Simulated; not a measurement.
**Molecular dynamics of AlAsH4F2 (part 1 of 3)**

System: AlAsH4F2.
Method: RKS B3LYP-D4/def2-SVP.

It belongs to a series of runs on one base structure; here: dynamics from the highest image of the converged band. Figures and captions count atoms from 1; the log counts them from 0 in places.

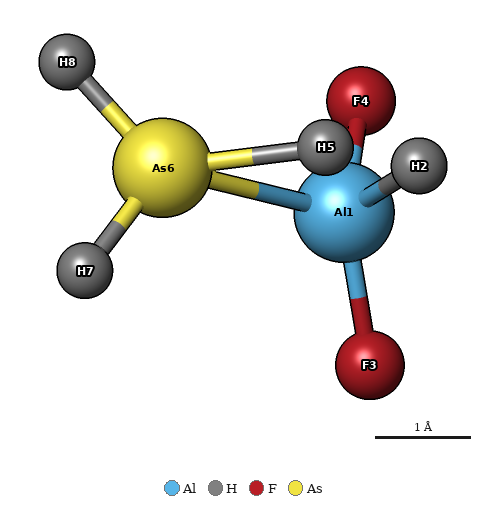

*The input geometry (ball-and-stick view, seen at a tilt; atoms are numbered from 1 in the order of the input). Sticks mark near contacts.*

Key numbers:

```csv
quantity,value
outcome,finished
mean temperature over the second half,1156 K
trajectory,"200 steps, 100 fs"
ensemble,nve
temperature in the input,300.0 K
time step,0.5 fs
potential energy (last step),−72928.1818 eV
mean-field energy (last step),−72927.9600 eV
largest force (length of the vector) (last step),2.328 eV/Å
hardware,"2 threads of Intel Xeon (Sapphire Rapids), 16 GiB of memory available, shared host"
wall time,6.3 min (CPU time 12 min)
peak memory,0.23 GiB
```

Notes:

So short a trajectory is not equilibrated.

Input file:
```yaml
crystal:
  periodic: [false, false, false]
  atoms:
    - { symbol: Al, position_ang: [-0.506573, -1.055816, -0.365531] }
    - { symbol: H, position_ang: [-1.713502, 0.148074, -0.063999] }
    - { symbol: F, position_ang: [-0.418932, -1.428216, -1.984975] }
    - { symbol: F, position_ang: [-0.570865, -2.238571, 0.803898] }
    - { symbol: H, position_ang: [-0.934242, 0.887845, 0.266393] }
    - { symbol: As, position_ang: [0.847072, 0.908021, 0.346483] }
    - { symbol: H, position_ang: [1.635139, 1.763252, -0.613749] }
    - { symbol: H, position_ang: [1.661904, 1.015408, 1.61148] }
basis:
  gaussian: { orbitals: def2-SVP }
hamiltonian:
  xc: b3lyp
  dispersion: d4
md:
  timestep: 0.5
  n_steps: 200
  ensemble: nve
  temperature: 300.0
  initial_velocities: maxwell_boltzmann
  seed: 8120
```

Run as:
```bash
dft run input.yaml --threads 2 --pin off --max-ram 3072MiB --backend cpu --events-out ev --progress --plain --runs-dir out
```

The program's output:
```
Engine: dft, x86_64-unknown-linux-gnu
Functional definition: B3LYP
  parameter a0 = 0.2
  parameter ax = 0.72
  parameter ac = 0.81
  exchange = (1 - a0 - ax)*slater_x + ax*b88_x + a0*exact_x
  correlation = (1 - ac)*vwn_rpa_c + ac*lyp_c
996 factors; integrals over basis functions are off by at most 5.2e-4 eV
mean field evaluation 1: about -72923.1730 eV, gradient 5.1e1 eV
mean field evaluation 2: about -72913.6803 eV, gradient 9.4e1 eV
mean field evaluation 4: about -72927.2229 eV, gradient 1.5e0 eV
mean field evaluation 8: about -72927.2424 eV, gradient 1.2e-1 eV
mean field evaluation 16: about -72927.2424 eV, gradient 2.0e-5 eV
mean field -72927.24240716 eV, -2680.0267266029 hartree, gradient 2.0e-5 eV, S^2 0.000000; 0 other end points of the search recorded, 0 dependent functions left out
the calculation of the forces begins
reference -72927.24265580 eV, -2680.0267357401 hartree; 34, 34 occupied and 64, 64 virtual orbitals, 996 factors
md step     0: t =     0.00 fs  T =   300.0 K  F+E_penalty+E_count = -72927.48827161 eV  E_kin = 0.232668 eV  conserved = -72927.25560361 eV  (26 SCF iters)
these checks for a lower state are left out or cut short: starts, cluster_reference, orbital_swaps, neighbouring_geometries, increment
996 factors; integrals over basis functions are off by at most 5.0e-4 eV
mean field -72927.24024340 eV, -2680.0266470861 hartree, gradient 7.8e-6 eV, S^2 0.000000; 0 other end points of the search recorded, 0 dependent functions left out
the calculation of the forces begins
reference -72927.24049184 eV, -2680.0266562160 hartree; 34, 34 occupied and 64, 64 virtual orbitals, 996 factors
md step     1: t =     0.50 fs  T =   297.3 K  F+E_penalty+E_count = -72927.48618150 eV  E_kin = 0.230586 eV  conserved = -72927.25559501 eV  (28 SCF iters, 3 dispersion substeps)
[... from here on the SCF iterations and repeated set-up lines of each step are left out, up to the last step ...]
md step     2: t =     1.00 fs  T =   289.6 K  F+E_penalty+E_count = -72927.48016286 eV  E_kin = 0.224609 eV  conserved = -72927.25555351 eV  (28 SCF iters, 3 dispersion substeps)
md step     3: t =     1.50 fs  T =   277.8 K  F+E_penalty+E_count = -72927.47090542 eV  E_kin = 0.215422 eV  conserved = -72927.25548324 eV  (28 SCF iters, 3 dispersion substeps)
md step     4: t =     2.00 fs  T =   263.2 K  F+E_penalty+E_count = -72927.45955156 eV  E_kin = 0.204158 eV  conserved = -72927.25539335 eV  (28 SCF iters, 3 dispersion substeps)
md step     5: t =     2.50 fs  T =   247.9 K  F+E_penalty+E_count = -72927.44754346 eV  E_kin = 0.192245 eV  conserved = -72927.25529836 eV  (28 SCF iters, 3 dispersion substeps)
md step     6: t =     3.00 fs  T =   233.6 K  F+E_penalty+E_count = -72927.43640270 eV  E_kin = 0.181189 eV  conserved = -72927.25521335 eV  (30 SCF iters, 3 dispersion substeps)
md step     7: t =     3.50 fs  T =   222.2 K  F+E_penalty+E_count = -72927.42749659 eV  E_kin = 0.172346 eV  conserved = -72927.25515048 eV  (29 SCF iters, 3 dispersion substeps)
md step     8: t =     4.00 fs  T =   215.0 K  F+E_penalty+E_count = -72927.42185032 eV  E_kin = 0.166735 eV  conserved = -72927.25511555 eV  (29 SCF iters, 3 dispersion substeps)
md step     9: t =     4.50 fs  T =   212.7 K  F+E_penalty+E_count = -72927.42005705 eV  E_kin = 0.164951 eV  conserved = -72927.25510647 eV  (29 SCF iters, 3 dispersion substeps)
md step    10: t =     5.00 fs  T =   215.6 K  F+E_penalty+E_count = -72927.42230724 eV  E_kin = 0.167192 eV  conserved = -72927.25511517 eV  (29 SCF iters, 3 dispersion substeps)
md step    11: t =     5.50 fs  T =   223.6 K  F+E_penalty+E_count = -72927.42851564 eV  E_kin = 0.173386 eV  conserved = -72927.25512977 eV  (29 SCF iters, 3 dispersion substeps)
md step    12: t =     6.00 fs  T =   236.4 K  F+E_penalty+E_count = -72927.43850059 eV  E_kin = 0.183361 eV  conserved = -72927.25513960 eV  (29 SCF iters, 3 dispersion substeps)
md step    13: t =     6.50 fs  T =   254.0 K  F+E_penalty+E_count = -72927.45215361 eV  E_kin = 0.197017 eV  conserved = -72927.25513709 eV  (29 SCF iters, 3 dispersion substeps)
md step    14: t =     7.00 fs  T =   276.5 K  F+E_penalty+E_count = -72927.46955748 eV  E_kin = 0.214439 eV  conserved = -72927.25511882 eV  (29 SCF iters, 3 dispersion substeps)
md step    15: t =     7.50 fs  T =   304.2 K  F+E_penalty+E_count = -72927.49103466 eV  E_kin = 0.235947 eV  conserved = -72927.25508811 eV  (29 SCF iters, 3 dispersion substeps)
md step    16: t =     8.00 fs  T =   337.9 K  F+E_penalty+E_count = -72927.51711878 eV  E_kin = 0.262069 eV  conserved = -72927.25504967 eV  (29 SCF iters, 3 dispersion substeps)
md step    17: t =     8.50 fs  T =   378.4 K  F+E_penalty+E_count = -72927.54847991 eV  E_kin = 0.293470 eV  conserved = -72927.25501030 eV  (29 SCF iters, 3 dispersion substeps)
md step    18: t =     9.00 fs  T =   426.6 K  F+E_penalty+E_count = -72927.58581850 eV  E_kin = 0.330841 eV  conserved = -72927.25497769 eV  (26 SCF iters, 3 dispersion substeps)
md step    19: t =     9.50 fs  T =   483.3 K  F+E_penalty+E_count = -72927.62974850 eV  E_kin = 0.374790 eV  conserved = -72927.25495886 eV  (29 SCF iters, 3 dispersion substeps)
md step    20: t =    10.00 fs  T =   548.9 K  F+E_penalty+E_count = -72927.68068669 eV  E_kin = 0.425726 eV  conserved = -72927.25496062 eV  (29 SCF iters, 3 dispersion substeps)
md step    21: t =    10.50 fs  T =   623.8 K  F+E_penalty+E_count = -72927.73875268 eV  E_kin = 0.483765 eV  conserved = -72927.25498809 eV  (29 SCF iters, 3 dispersion substeps)
md step    22: t =    11.00 fs  T =   707.4 K  F+E_penalty+E_count = -72927.80368941 eV  E_kin = 0.548644 eV  conserved = -72927.25504508 eV  (30 SCF iters, 3 dispersion substeps)
md step    23: t =    11.50 fs  T =   799.0 K  F+E_penalty+E_count = -72927.87480645 eV  E_kin = 0.619674 eV  conserved = -72927.25513280 eV  (29 SCF iters, 3 dispersion substeps)
md step    24: t =    12.00 fs  T =   897.0 K  F+E_penalty+E_count = -72927.95095842 eV  E_kin = 0.695709 eV  conserved = -72927.25524988 eV  (29 SCF iters, 3 dispersion substeps)
md step    25: t =    12.50 fs  T =   999.5 K  F+E_penalty+E_count = -72928.03056668 eV  E_kin = 0.775175 eV  conserved = -72927.25539145 eV  (29 SCF iters, 3 dispersion substeps)
md step    26: t =    13.00 fs  T =  1103.9 K  F+E_penalty+E_count = -72928.11168721 eV  E_kin = 0.856135 eV  conserved = -72927.25555209 eV  (29 SCF iters, 3 dispersion substeps)
md step    27: t =    13.50 fs  T =  1207.4 K  F+E_penalty+E_count = -72928.19209868 eV  E_kin = 0.936374 eV  conserved = -72927.25572509 eV  (28 SCF iters, 3 dispersion substeps)
md step    28: t =    14.00 fs  T =  1306.8 K  F+E_penalty+E_count = -72928.26941095 eV  E_kin = 1.013511 eV  conserved = -72927.25590015 eV  (29 SCF iters, 3 dispersion substeps)
md step    29: t =    14.50 fs  T =  1399.2 K  F+E_penalty+E_count = -72928.34122410 eV  E_kin = 1.085161 eV  conserved = -72927.25606347 eV  (29 SCF iters, 3 dispersion substeps)
md step    30: t =    15.00 fs  T =  1481.7 K  F+E_penalty+E_count = -72928.40532109 eV  E_kin = 1.149114 eV  conserved = -72927.25620671 eV  (28 SCF iters, 3 dispersion substeps)
md step    31: t =    15.50 fs  T =  1551.8 K  F+E_penalty+E_count = -72928.45980866 eV  E_kin = 1.203486 eV  conserved = -72927.25632243 eV  (28 SCF iters, 3 dispersion substeps)
md step    32: t =    16.00 fs  T =  1607.6 K  F+E_penalty+E_count = -72928.50322922 eV  E_kin = 1.246826 eV  conserved = -72927.25640340 eV  (27 SCF iters, 3 dispersion substeps)
md step    33: t =    16.50 fs  T =  1648.1 K  F+E_penalty+E_count = -72928.53464439 eV  E_kin = 1.278194 eV  conserved = -72927.25645072 eV  (28 SCF iters, 3 dispersion substeps)
md step    34: t =    17.00 fs  T =  1672.6 K  F+E_penalty+E_count = -72928.55362756 eV  E_kin = 1.297163 eV  conserved = -72927.25646460 eV  (28 SCF iters, 3 dispersion substeps)
md step    35: t =    17.50 fs  T =  1681.1 K  F+E_penalty+E_count = -72928.56023287 eV  E_kin = 1.303784 eV  conserved = -72927.25644842 eV  (28 SCF iters, 3 dispersion substeps)
md step    36: t =    18.00 fs  T =  1674.3 K  F+E_penalty+E_count = -72928.55492350 eV  E_kin = 1.298512 eV  conserved = -72927.25641171 eV  (28 SCF iters, 3 dispersion substeps)
md step    37: t =    18.50 fs  T =  1653.1 K  F+E_penalty+E_count = -72928.53845384 eV  E_kin = 1.282098 eV  conserved = -72927.25635610 eV  (27 SCF iters, 3 dispersion substeps)
md step    38: t =    19.00 fs  T =  1618.9 K  F+E_penalty+E_count = -72928.51182345 eV  E_kin = 1.255541 eV  conserved = -72927.25628218 eV  (28 SCF iters, 3 dispersion substeps)
md step    39: t =    19.50 fs  T =  1573.2 K  F+E_penalty+E_count = -72928.47626774 eV  E_kin = 1.220076 eV  conserved = -72927.25619166 eV  (28 SCF iters, 3 dispersion substeps)
md step    40: t =    20.00 fs  T =  1517.8 K  F+E_penalty+E_count = -72928.43325527 eV  E_kin = 1.177174 eV  conserved = -72927.25608172 eV  (28 SCF iters, 3 dispersion substeps)
md step    41: t =    20.50 fs  T =  1455.2 K  F+E_penalty+E_count = -72928.38451235 eV  E_kin = 1.128559 eV  conserved = -72927.25595382 eV  (28 SCF iters, 3 dispersion substeps)
md step    42: t =    21.00 fs  T =  1387.6 K  F+E_penalty+E_count = -72928.33201421 eV  E_kin = 1.076202 eV  conserved = -72927.25581194 eV  (28 SCF iters, 3 dispersion substeps)
md step    43: t =    21.50 fs  T =  1318.1 K  F+E_penalty+E_count = -72928.27793404 eV  E_kin = 1.022272 eV  conserved = -72927.25566223 eV  (29 SCF iters, 3 dispersion substeps)
md step    44: t =    22.00 fs  T =  1249.5 K  F+E_penalty+E_count = -72928.22455520 eV  E_kin = 0.969043 eV  conserved = -72927.25551236 eV  (30 SCF iters, 3 dispersion substeps)
md step    45: t =    22.50 fs  T =  1184.7 K  F+E_penalty+E_count = -72928.17415641 eV  E_kin = 0.918786 eV  conserved = -72927.25537067 eV  (30 SCF iters, 3 dispersion substeps)
md step    46: t =    23.00 fs  T =  1126.5 K  F+E_penalty+E_count = -72928.12888606 eV  E_kin = 0.873641 eV  conserved = -72927.25524478 eV  (30 SCF iters, 3 dispersion substeps)
md step    47: t =    23.50 fs  T =  1077.3 K  F+E_penalty+E_count = -72928.09064473 eV  E_kin = 0.835504 eV  conserved = -72927.25514093 eV  (29 SCF iters, 3 dispersion substeps)
md step    48: t =    24.00 fs  T =  1039.2 K  F+E_penalty+E_count = -72928.06098731 eV  E_kin = 0.805923 eV  conserved = -72927.25506396 eV  (29 SCF iters, 3 dispersion substeps)
md step    49: t =    24.50 fs  T =  1013.5 K  F+E_penalty+E_count = -72928.04104987 eV  E_kin = 0.786034 eV  conserved = -72927.25501617 eV  (31 SCF iters, 3 dispersion substeps)
md step    50: t =    25.00 fs  T =  1001.2 K  F+E_penalty+E_count = -72928.03150947 eV  E_kin = 0.776511 eV  conserved = -72927.25499889 eV  (31 SCF iters, 3 dispersion substeps)
md step    51: t =    25.50 fs  T =  1002.6 K  F+E_penalty+E_count = -72928.03257189 eV  E_kin = 0.777561 eV  conserved = -72927.25501051 eV  (31 SCF iters, 3 dispersion substeps)
md step    52: t =    26.00 fs  T =  1017.3 K  F+E_penalty+E_count = -72928.04399429 eV  E_kin = 0.788947 eV  conserved = -72927.25504765 eV  (30 SCF iters, 3 dispersion substeps)
md step    53: t =    26.50 fs  T =  1044.5 K  F+E_penalty+E_count = -72928.06513978 eV  E_kin = 0.810034 eV  conserved = -72927.25510569 eV  (31 SCF iters, 3 dispersion substeps)
md step    54: t =    27.00 fs  T =  1082.9 K  F+E_penalty+E_count = -72928.09506358 eV  E_kin = 0.839886 eV  conserved = -72927.25517783 eV  (31 SCF iters, 3 dispersion substeps)
md step    55: t =    27.50 fs  T =  1131.3 K  F+E_penalty+E_count = -72928.13263048 eV  E_kin = 0.877375 eV  conserved = -72927.25525522 eV  (30 SCF iters, 3 dispersion substeps)
md step    56: t =    28.00 fs  T =  1187.9 K  F+E_penalty+E_count = -72928.17665500 eV  E_kin = 0.921326 eV  conserved = -72927.25532881 eV  (26 SCF iters, 3 dispersion substeps)
md step    57: t =    28.50 fs  T =  1251.5 K  F+E_penalty+E_count = -72928.22604327 eV  E_kin = 0.970652 eV  conserved = -72927.25539130 eV  (32 SCF iters, 3 dispersion substeps)
md step    58: t =    29.00 fs  T =  1320.9 K  F+E_penalty+E_count = -72928.27990637 eV  E_kin = 1.024468 eV  conserved = -72927.25543840 eV  (30 SCF iters, 3 dispersion substeps)
md step    59: t =    29.50 fs  T =  1395.3 K  F+E_penalty+E_count = -72928.33761342 eV  E_kin = 1.082141 eV  conserved = -72927.25547256 eV  (30 SCF iters, 3 dispersion substeps)
md step    60: t =    30.00 fs  T =  1474.1 K  F+E_penalty+E_count = -72928.39874652 eV  E_kin = 1.143243 eV  conserved = -72927.25550306 eV  (30 SCF iters, 3 dispersion substeps)
md step    61: t =    30.50 fs  T =  1556.8 K  F+E_penalty+E_count = -72928.46294640 eV  E_kin = 1.207401 eV  conserved = -72927.25554497 eV  (30 SCF iters, 3 dispersion substeps)
md step    62: t =    31.00 fs  T =  1642.7 K  F+E_penalty+E_count = -72928.52966765 eV  E_kin = 1.274051 eV  conserved = -72927.25561647 eV  (30 SCF iters, 3 dispersion substeps)
md step    63: t =    31.50 fs  T =  1730.6 K  F+E_penalty+E_count = -72928.59789959 eV  E_kin = 1.342168 eV  conserved = -72927.25573146 eV  (31 SCF iters, 3 dispersion substeps)
md step    64: t =    32.00 fs  T =  1818.1 K  F+E_penalty+E_count = -72928.66594955 eV  E_kin = 1.410055 eV  conserved = -72927.25589477 eV  (30 SCF iters, 3 dispersion substeps)
md step    65: t =    32.50 fs  T =  1902.2 K  F+E_penalty+E_count = -72928.73137771 eV  E_kin = 1.475281 eV  conserved = -72927.25609703 eV  (30 SCF iters, 3 dispersion substeps)
md step    66: t =    33.00 fs  T =  1979.0 K  F+E_penalty+E_count = -72928.79114484 eV  E_kin = 1.534829 eV  conserved = -72927.25631564 eV  (29 SCF iters, 3 dispersion substeps)
md step    67: t =    33.50 fs  T =  2044.3 K  F+E_penalty+E_count = -72928.84195908 eV  E_kin = 1.585439 eV  conserved = -72927.25652035 eV  (29 SCF iters, 3 dispersion substeps)
md step    68: t =    34.00 fs  T =  2094.0 K  F+E_penalty+E_count = -72928.88073833 eV  E_kin = 1.624057 eV  conserved = -72927.25668121 eV  (29 SCF iters, 3 dispersion substeps)
md step    69: t =    34.50 fs  T =  2125.3 K  F+E_penalty+E_count = -72928.90506554 eV  E_kin = 1.648289 eV  conserved = -72927.25677657 eV  (30 SCF iters, 3 dispersion substeps)
md step    70: t =    35.00 fs  T =  2136.2 K  F+E_penalty+E_count = -72928.91352363 eV  E_kin = 1.656727 eV  conserved = -72927.25679666 eV  (29 SCF iters, 3 dispersion substeps)
md step    71: t =    35.50 fs  T =  2126.3 K  F+E_penalty+E_count = -72928.90585007 eV  E_kin = 1.649106 eV  conserved = -72927.25674408 eV  (30 SCF iters, 3 dispersion substeps)
md step    72: t =    36.00 fs  T =  2096.9 K  F+E_penalty+E_count = -72928.88290347 eV  E_kin = 1.626273 eV  conserved = -72927.25663042 eV  (30 SCF iters, 3 dispersion substeps)
md step    73: t =    36.50 fs  T =  2050.1 K  F+E_penalty+E_count = -72928.84648153 eV  E_kin = 1.590008 eV  conserved = -72927.25647381 eV  (30 SCF iters, 3 dispersion substeps)
md step    74: t =    37.00 fs  T =  1989.2 K  F+E_penalty+E_count = -72928.79904534 eV  E_kin = 1.542752 eV  conserved = -72927.25629351 eV  (27 SCF iters, 3 dispersion substeps)
md step    75: t =    37.50 fs  T =  1917.7 K  F+E_penalty+E_count = -72928.74341712 eV  E_kin = 1.487310 eV  conserved = -72927.25610748 eV  (30 SCF iters, 3 dispersion substeps)
md step    76: t =    38.00 fs  T =  1839.4 K  F+E_penalty+E_count = -72928.68249907 eV  E_kin = 1.426569 eV  conserved = -72927.25593004 eV  (29 SCF iters, 3 dispersion substeps)
md step    77: t =    38.50 fs  T =  1757.8 K  F+E_penalty+E_count = -72928.61904702 eV  E_kin = 1.363276 eV  conserved = -72927.25577107 eV  (31 SCF iters, 3 dispersion substeps)
md step    78: t =    39.00 fs  T =  1676.0 K  F+E_penalty+E_count = -72928.55551136 eV  E_kin = 1.299875 eV  conserved = -72927.25563661 eV  (31 SCF iters, 3 dispersion substeps)
md step    79: t =    39.50 fs  T =  1596.8 K  F+E_penalty+E_count = -72928.49393959 eV  E_kin = 1.238410 eV  conserved = -72927.25552933 eV  (31 SCF iters, 3 dispersion substeps)
md step    80: t =    40.00 fs  T =  1522.1 K  F+E_penalty+E_count = -72928.43593118 eV  E_kin = 1.180482 eV  conserved = -72927.25544941 eV  (31 SCF iters, 3 dispersion substeps)
md step    81: t =    40.50 fs  T =  1453.5 K  F+E_penalty+E_count = -72928.38263625 eV  E_kin = 1.127241 eV  conserved = -72927.25539517 eV  (30 SCF iters, 3 dispersion substeps)
md step    82: t =    41.00 fs  T =  1391.8 K  F+E_penalty+E_count = -72928.33478939 eV  E_kin = 1.079426 eV  conserved = -72927.25536297 eV  (30 SCF iters, 3 dispersion substeps)
md step    83: t =    41.50 fs  T =  1337.6 K  F+E_penalty+E_count = -72928.29277059 eV  E_kin = 1.037423 eV  conserved = -72927.25534768 eV  (31 SCF iters, 3 dispersion substeps)
md step    84: t =    42.00 fs  T =  1291.1 K  F+E_penalty+E_count = -72928.25668771 eV  E_kin = 1.001343 eV  conserved = -72927.25534448 eV  (31 SCF iters, 3 dispersion substeps)
md step    85: t =    42.50 fs  T =  1252.2 K  F+E_penalty+E_count = -72928.22647375 eV  E_kin = 0.971128 eV  conserved = -72927.25534551 eV  (30 SCF iters, 3 dispersion substeps)
md step    86: t =    43.00 fs  T =  1220.6 K  F+E_penalty+E_count = -72928.20201127 eV  E_kin = 0.946670 eV  conserved = -72927.25534166 eV  (26 SCF iters, 3 dispersion substeps)
md step    87: t =    43.50 fs  T =  1196.5 K  F+E_penalty+E_count = -72928.18327384 eV  E_kin = 0.927950 eV  conserved = -72927.25532410 eV  (28 SCF iters, 3 dispersion substeps)
md step    88: t =    44.00 fs  T =  1180.0 K  F+E_penalty+E_count = -72928.17046463 eV  E_kin = 0.915179 eV  conserved = -72927.25528537 eV  (29 SCF iters, 3 dispersion substeps)
md step    89: t =    44.50 fs  T =  1171.9 K  F+E_penalty+E_count = -72928.16411929 eV  E_kin = 0.908896 eV  conserved = -72927.25522377 eV  (28 SCF iters, 3 dispersion substeps)
md step    90: t =    45.00 fs  T =  1173.3 K  F+E_penalty+E_count = -72928.16512029 eV  E_kin = 0.909974 eV  conserved = -72927.25514674 eV  (28 SCF iters, 3 dispersion substeps)
md step    91: t =    45.50 fs  T =  1185.6 K  F+E_penalty+E_count = -72928.17457635 eV  E_kin = 0.919504 eV  conserved = -72927.25507197 eV  (27 SCF iters, 3 dispersion substeps)
md step    92: t =    46.00 fs  T =  1210.1 K  F+E_penalty+E_count = -72928.19355035 eV  E_kin = 0.938526 eV  conserved = -72927.25502475 eV  (29 SCF iters, 3 dispersion substeps)
md step    93: t =    46.50 fs  T =  1247.7 K  F+E_penalty+E_count = -72928.22267501 eV  E_kin = 0.967642 eV  conserved = -72927.25503282 eV  (25 SCF iters, 3 dispersion substeps)
md step    94: t =    47.00 fs  T =  1297.9 K  F+E_penalty+E_count = -72928.26174906 eV  E_kin = 1.006632 eV  conserved = -72927.25511699 eV  (29 SCF iters, 3 dispersion substeps)
md step    95: t =    47.50 fs  T =  1359.2 K  F+E_penalty+E_count = -72928.30944450 eV  E_kin = 1.054163 eV  conserved = -72927.25528185 eV  (29 SCF iters, 3 dispersion substeps)
md step    96: t =    48.00 fs  T =  1428.3 K  F+E_penalty+E_count = -72928.36324584 eV  E_kin = 1.107732 eV  conserved = -72927.25551386 eV  (28 SCF iters, 3 dispersion substeps)
md step    97: t =    48.50 fs  T =  1500.7 K  F+E_penalty+E_count = -72928.41966571 eV  E_kin = 1.163883 eV  conserved = -72927.25578303 eV  (29 SCF iters, 3 dispersion substeps)
md step    98: t =    49.00 fs  T =  1571.3 K  F+E_penalty+E_count = -72928.47469777 eV  E_kin = 1.218646 eV  conserved = -72927.25605216 eV  (29 SCF iters, 3 dispersion substeps)
```
